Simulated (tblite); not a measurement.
# C5H10ClGe: frequency calculation

System: C5H10ClGe, multiplicity 2.
Method: GFN2-xTB harmonic vibrations, gas phase (tblite 0.8.0).

It belongs to a series of runs on one base structure; here: H removed from Ge.

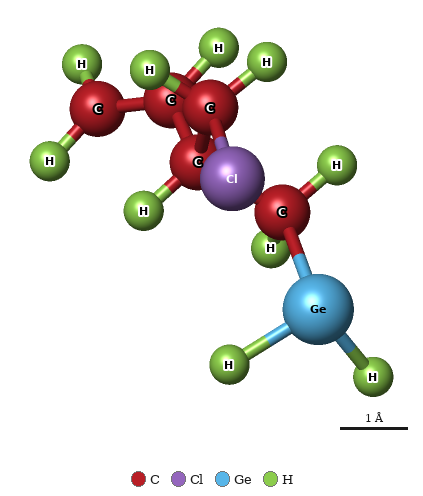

**Figure 1.** The structure (ball-and-stick view, seen at a tilt). Sticks mark near contacts. Bond lengths as drawn: C–C 1.32 to 1.52 Å, C–Cl 1.77 Å, C–Ge 2.03 Å, C–H 1.08 to 1.10 Å and Ge–H 1.57 to 1.59 Å.

The input
```
{"job": {"kind": "ir", "xc": "GFN2-xTB", "basis": "xTB"}, "charge": 0, "multiplicity": 2}
C     -2.562256    -0.493047     0.261281
C     -1.551529     0.002916    -0.426854
C     -0.175364     0.227349     0.133226
C      0.193177     1.695734    -0.048246
Cl     1.751376     2.043942     0.723341
C      0.810571    -0.694968    -0.567179
Ge     2.679819    -0.661032     0.234884
H     -2.464861    -0.749707     1.303446
H     -3.526227    -0.668348    -0.185027
H     -1.666012     0.246240    -1.475476
H     -0.180693    -0.000744     1.204729
H      0.290415     1.951495    -1.103709
H     -0.548222     2.341865     0.422333
H      0.836493    -0.477643    -1.636070
H      0.483986    -1.729919    -0.450318
H      3.239956    -2.099419    -0.151265
H      2.382373    -0.922683     1.750994
```

The first line tells a small driver script what to run in tblite; the rest is the geometry in Å.

Run as:
```bash
OMP_NUM_THREADS=1 python <driver script> task.json out
```

Output
```
mode    cm-1     km/mol
  1      50.3      0.14
  2      76.0      0.11
  3     103.3      1.95
  4     143.9     10.33
  5     206.6      1.84
  6     235.6      1.26
  7     236.8     14.19
  8     322.1      3.39
  9     356.3      4.69
 10     464.6      5.82
 11     523.9     12.17
 12     550.7     31.41
 13     589.9     62.63
 14     664.5     19.48
 15     746.0     25.29
 16     761.5     66.66
 17     829.8    299.33
 18     876.9     14.44
 19     897.9     11.90
 20     924.2      5.88
 21     986.4      5.19
 22    1020.6     16.03
 23    1081.3      4.07
 24    1094.4     17.40
 25    1118.4      0.23
 26    1169.2      9.70
 27    1199.0      4.38
 28    1229.1     10.65
 29    1273.5      4.71
 30    1300.9     11.34
 31    1316.0      1.48
 32    1413.7     64.13
 33    1419.9    471.70
 34    1436.7     21.32
 35    1454.7      6.01
 36    1617.2    829.27
 37    1710.2     14.86
 38    2931.3     22.57
 39    2954.0     35.74
 40    2966.7     22.45
 41    2978.3     11.74
 42    2982.2      6.01
 43    3053.0     34.92
 44    3100.5     16.99
 45    3126.9     48.81
```

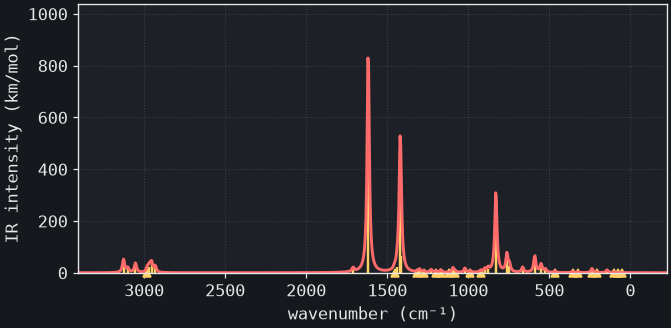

**Figure 2.** Harmonic infrared spectrum, unscaled: sticks (degenerate modes added up, dark ones marked on the axis) with a Lorentzian envelope of 16 cm⁻¹ full width, scaled to the tallest stick. 45 modes from 50 to 3127 cm⁻¹, none imaginary. The strongest line is at 1617 cm⁻¹ (829 km/mol).

Results in brief

```tsv
quantity	value
outcome	converged
total energy	−604.1758 eV
zero-point energy	79.3330 kcal/mol
hardware	1 CPU thread, shared host
wall time	0.79 s
peak memory	0.18 GiB
```

Hardware: one thread of AMD EPYC 7B13. The machine was shared with other jobs.
